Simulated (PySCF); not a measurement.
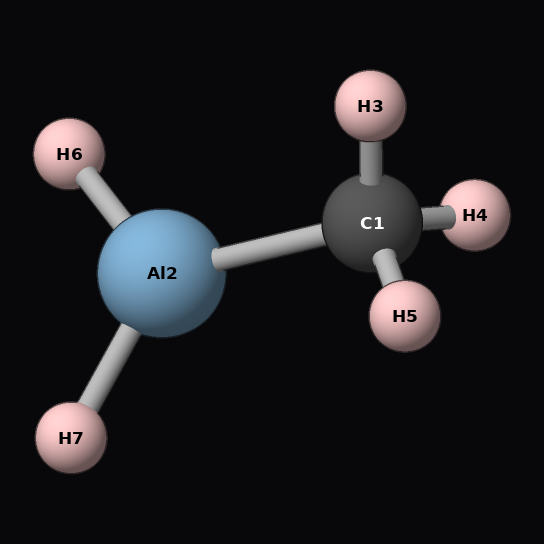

The questions are on isotropic NMR shieldings of the H atoms. The geometry was computed by an optimisation with GFN2-xTB. No frequency run is at hand to confirm it as a minimum. Method: GIAO PBE0/pcSseg-1 NMR shielding, non-relativistic, gas phase (PySCF 2.14.0).

Give the isotropic NMR shieldings of the H atoms atom by atom.

```tsv
atom	σ (ppm)
H3	31.54
H4	31.70
H5	31.14
H6	26.16
H7	26.12
```

The geometry is semi-empirical. Around Al such bond lengths and angles can be off by a tenth of an ångström or more and by several degrees, and values that hang on the shape move with them.

Run time: the PBE0/pcSseg-1 NMR shielding run behind this (7 atoms in its input) took 2.5 s of wall time on one thread of Arm Neoverse V2, with a peak memory of 0.3 GiB. The host was shared, so the time is rough.
